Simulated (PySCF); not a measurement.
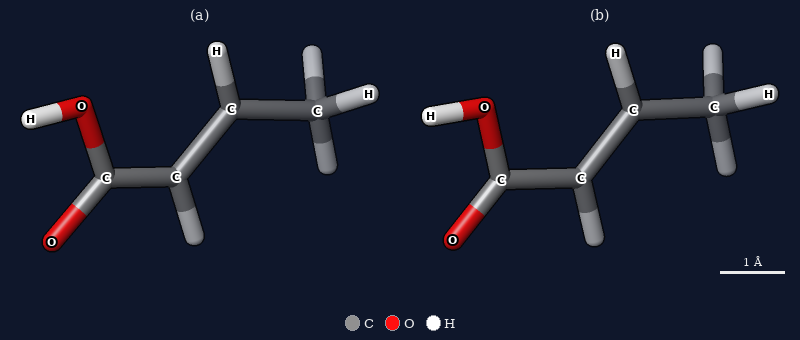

The structure of C₄H₆O₂ before (left) and after (right) a relaxation, at one scale.

The picture is a stick view, seen at a tilt.

The start comes from MMFF94s. Its atoms were then displaced at random by about 0.03 Å.

Computed with PySCF, PBE0-D3(BJ)/def2-SVP geometry optimisation, gas phase. 

Question: What changed between the two?

Answer: The energy falls by 123.5 kJ/mol in 12 geometry steps. The largest move after the best rigid fit is that of a C atom, 0.095 Å. Largest moves by element: C 0.095 Å, H 0.054 Å, O 0.043 Å. Some distances before and after: C–C 1.313 → 1.473 Å, C–O 1.310 → 1.206 Å, C–H 1.007 → 1.099 Å, C–C 1.577 → 1.486 Å. Bond angles that change, for instance: O–C–O 114.6° → 122.0°, C–C–H 103.7° → 110.6°, C–C–O 119.4° → 113.8°.

Cost: the PBE0-D3(BJ)/def2-SVP geometry optimisation behind this (12 atoms in its input) took 59 s (wall time) on one thread of Arm Neoverse V1, with a peak memory of 0.46 GiB. The host was shared with other jobs.
